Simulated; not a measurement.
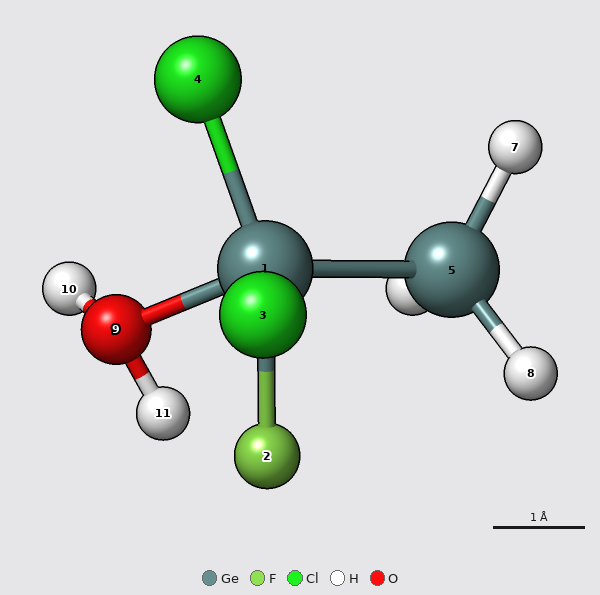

The structure as given in the input (ball-and-stick view, seen at a tilt; atoms are numbered from 1 in the order of the input). Sticks mark near contacts. Bond lengths as drawn: Cl–Ge 2.14 to 2.21 Å, F–Ge 2.16 Å, Ge–Ge 2.44 Å, Ge–H 1.52 to 1.53 Å, Ge–O 1.91 Å and H–O 0.95 to 1.08 Å.

# Frequency calculation of Ge$_{2}$H$_{5}$Cl$_{2}$OF

The run: frequency calculation of Ge$_{2}$H$_{5}$Cl$_{2}$OF. Method and program: RHF/def2-SVP.

It belongs to a series of runs on one base structure; here: vibrations at the highest image of the band. Figures and captions count atoms from 1; the log counts them from 0 in places.

Input
```yaml
crystal:
  periodic: [false, false, false]
  atoms:
    - { symbol: Ge, position_ang: [-0.528753, -0.013732, -0.221334] }
    - { symbol: F, position_ang: [-0.138199, -1.252201, 1.501977] }
    - { symbol: Cl, position_ang: [1.456267, 0.772524, -0.238549] }
    - { symbol: Cl, position_ang: [-1.690871, 1.460221, -1.391706] }
    - { symbol: Ge, position_ang: [-1.062809, -2.199103, -1.158478] }
    - { symbol: H, position_ang: [-2.329393, -2.666074, -0.43937] }
    - { symbol: H, position_ang: [-1.329902, -2.047617, -2.657494] }
    - { symbol: H, position_ang: [0.113157, -3.128293, -0.889263] }
    - { symbol: O, position_ang: [-1.282982, 0.590685, 1.421632] }
    - { symbol: H, position_ang: [-2.18514, 0.86837, 1.514997] }
    - { symbol: H, position_ang: [-0.890476, -0.304082, 1.87429] }
basis:
  gaussian: { orbitals: def2-SVP }
hamiltonian:
  xc: hf
phonons: {}
```

Run as:
```bash
dft run input.yaml --threads 4 --pin off --max-ram 5120MiB --backend cpu --events-out ev --progress --plain --runs-dir out
```

Log
```
Engine: dft, x86_64-unknown-linux-gnu
Functional definition: HF
  exchange = exact_x
  correlation = 0
1569 factors; integrals over basis functions are off by at most 3.2e-4 eV
mean field evaluation 1: about -142749.4004 eV, gradient 4.0e1 eV
mean field evaluation 2: about -142749.4523 eV, gradient 4.0e1 eV
mean field evaluation 4: about -142752.9758 eV, gradient 3.0e0 eV
mean field evaluation 8: about -142753.0201 eV, gradient 1.1e-1 eV
mean field -142753.02015952 eV, -5246.0767293899 hartree, gradient 2.7e-5 eV, S^2 0.000000; 0 other end points of the search recorded, 0 dependent functions left out
the calculation of the forces begins
reference -142753.02015952 eV, -5246.0767293899 hartree; 60, 60 occupied and 93, 93 virtual orbitals, 1569 factors
these checks for a lower state are left out or cut short: stability, starts, cluster_reference, orbital_swaps, neighbouring_geometries, increment
1569 factors; integrals over basis functions are off by at most 3.2e-4 eV
mean field evaluation 16: about -142753.0201 eV, gradient 5.4e-4 eV
mean field -142753.02010910 eV, -5246.0767275372 hartree, gradient 7.5e-6 eV, S^2 0.000000; 0 other end points of the search recorded, 0 dependent functions left out
[... from here on the field's lines of each further geometry are left out, up to the last ...]
the calculation of the forces begins
reference -142753.02009275 eV, -5246.0767269363 hartree; 60, 60 occupied and 93, 93 virtual orbitals, 1569 factors
these checks for a lower state are left out or cut short: stability, starts, cluster_reference, orbital_swaps, neighbouring_geometries, increment
1569 factors; integrals over basis functions are off by at most 3.2e-4 eV
mean field -142753.02013530 eV, -5246.0767284998 hartree, gradient 1.9e-6 eV, S^2 0.000000; 0 other end points of the search recorded, 0 dependent functions left out
the calculation of the forces begins
reference -142753.02013530 eV, -5246.0767284998 hartree; 60, 60 occupied and 93, 93 virtual orbitals, 1569 factors
WARN: phonons: modes at or below zero, which the zero-point energy, F, S and C_V leave out: 1, the lowest at -840.86 cm⁻¹. A minimum has none, and a first-order saddle one
Total energy: -142753.02015952 eV, -5246.0767293899 hartree
Atom 0 at    -0.528753    -0.013732    -0.221334 Å, force     0.011691    -0.010415     0.013331 eV/Å
Atom 1 at    -0.138199    -1.252201     1.501977 Å, force    -0.004886     0.011694     0.002612 eV/Å
Atom 2 at     1.456267     0.772524    -0.238549 Å, force    -0.002115     0.000463     0.001081 eV/Å
Atom 3 at    -1.690871     1.460221    -1.391706 Å, force    -0.004915     0.005814    -0.006851 eV/Å
Atom 4 at    -1.062809    -2.199103    -1.158478 Å, force    -0.001075     0.001575    -0.005353 eV/Å
Atom 5 at    -2.329393    -2.666074    -0.439370 Å, force    -0.000809    -0.000169     0.002077 eV/Å
Atom 6 at    -1.329902    -2.047617    -2.657494 Å, force    -0.000691     0.001516     0.002489 eV/Å
Atom 7 at     0.113157    -3.128293    -0.889263 Å, force     0.001007    -0.001274    -0.000312 eV/Å
Atom 8 at    -1.282982     0.590685     1.421632 Å, force    -0.032914    -0.019161     0.003979 eV/Å
Atom 9 at    -2.185140     0.868370     1.514997 Å, force     0.007145     0.022165    -0.004544 eV/Å
Atom 10 at    -0.890476    -0.304082     1.874290 Å, force     0.027561    -0.012209    -0.008509 eV/Å
Dipole moment:    -0.635658    -0.212503     0.110489 e Å
Vibrations: -840.86 72.75 80.48 118.09 144.76 167.95 178.59 191.34 292.63 377.16 386.69 457.16 473.47 526.59 546.80 561.56 850.28 876.47 898.41 947.58 958.06 1348.08 2263.05 2269.97 2301.76 2329.76 4152.88 cm⁻¹, zero-point energy 1.473696 eV
```

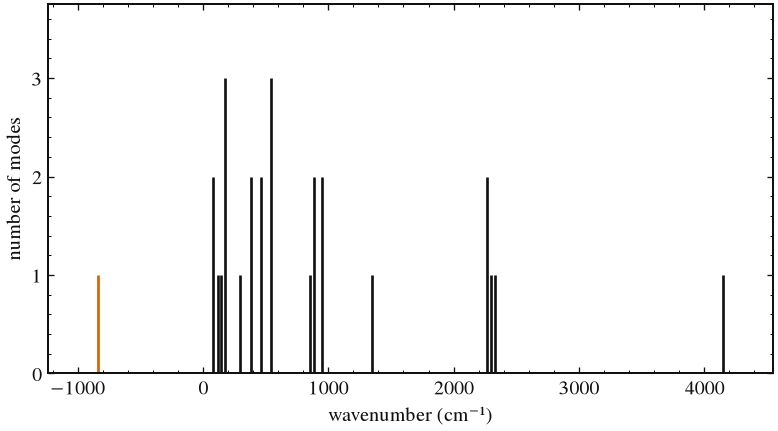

Harmonic vibrational wavenumbers from the force constants; neighbouring modes closer than 23 cm⁻¹ are counted in one stick, and imaginary ones are drawn at negative wavenumbers. 27 modes from 841i to 4153 cm⁻¹, 1 imaginary beyond 8i (841i cm⁻¹): a first-order saddle point, if the geometry is stationary.

Key numbers

| quantity | value |
| --- | --- |
| outcome | converged |
| total energy | −142753.0202 eV |
| mean-field energy | −142753.0202 eV |
| largest force (length of the vector) | 0.038 eV/Å |
| hardware | 4 threads of Intel Xeon (Granite Rapids), 12 GiB of memory available, shared host |
| wall time | 88 s (CPU time 5.1 min) |
| peak memory | 0.56 GiB |
